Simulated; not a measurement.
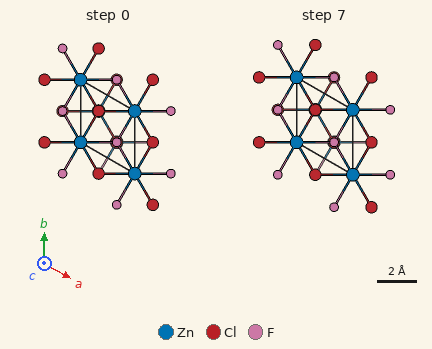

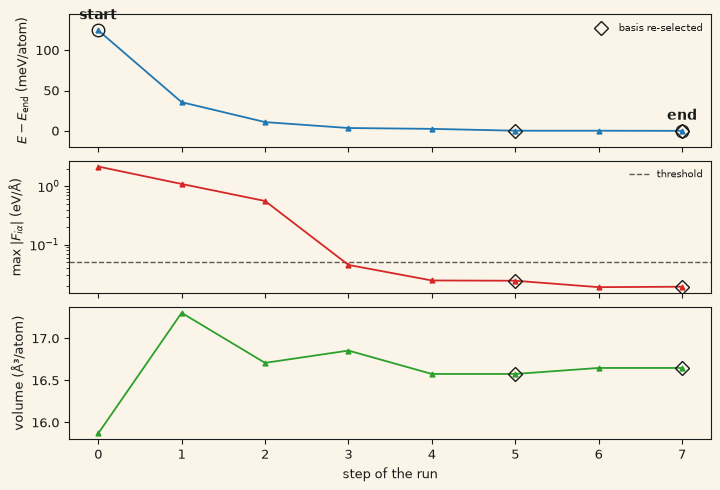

First and last geometry of a relaxation of solid ZnClF (a generated structure, set up in R3m) (coarse preliminary run), with the history of the run. The picture is a ball-and-stick view of the conventional cell (3 times the calculation's cell), seen along the c axis. Lengths and directions refer to the drawn axes.

Level of theory: DFT PBE+D3(BJ), scalar-relativistic, plane waves, PAW.

Input
```yaml
crystal:
  lattice:
    - [1.6305372052, 0.9413910943, 5.1694037425]
    - [-1.6305372052, 0.9413910943, 5.1694037425]
    - [0.0, -1.8827821886, 5.1694037425]
  atoms:
    - { symbol: Zn, position: [0.0, 0.0, 0.0] }
    - { symbol: Cl, position: [0.75, 0.75, 0.75] }
    - { symbol: F, position: [0.25, 0.25, 0.25] }
basis:
  ecutwfc: 420
kpoints:
  mp_grid: { grid: [6, 6, 6] }
hamiltonian:
  xc: pbe
  dispersion: d3bj
scf:
  occupations: { method: gaussian, width: 0.1 }
output:
  forces: true
  stress: true
  eigenvalues: true
relax:
  adjacent_minimum: "off"
  f_tol: 0.05
  max_steps: 80
  cell: { stress_tol: 0.5 }
```

Launched with:
```bash
dft run input.yaml --threads 1 --pin off --max-ram 3072MiB --backend cpu --events-out ev --progress --plain --runs-dir out
```

Read the history and describe the run.

It converged. The atom that moves furthest relative to the cell is F3 (0.19 Å along −c). By element the largest moves are F 0.19 Å, Zn 0.18 Å, Cl 0.01 Å. The volume changes by +4.9 %, with a = b 3.261 → 3.384 Å (+3.8 %), c 15.508 → 15.111 Å (−2.6 %). Among the contacts that change: Zn1–Cl2 2.284 → 2.419 Å, Zn1–F3 2.284 → 2.149 Å. Among the angles between lasting bonds that change: Zn1–Cl2–Zn1 91.1° → 88.8°, Cl2–Zn1–Cl2 91.1° → 88.8°. The space group stays R3m (No. 160). Over 5 accepted moves (7 points after the start) the energy falls by 125 meV per atom. The largest force component goes from 2.2 to 0.019 eV/Å. Pressure: 3.20 GPa at the start and −0.10 GPa at the end. The SCF was repeated twice at an unchanged geometry on a basis and grid sized afresh for the cell, which shifted the energy by 2.3 meV per atom at most.

The PBE+D3(BJ) cell relaxation behind this (3 atoms in its input) needed 32 s of wall time on one thread of AMD EPYC 7R43 (Zen 3), with a peak memory of 0.41 GiB. The host was shared, and the program was a development build.
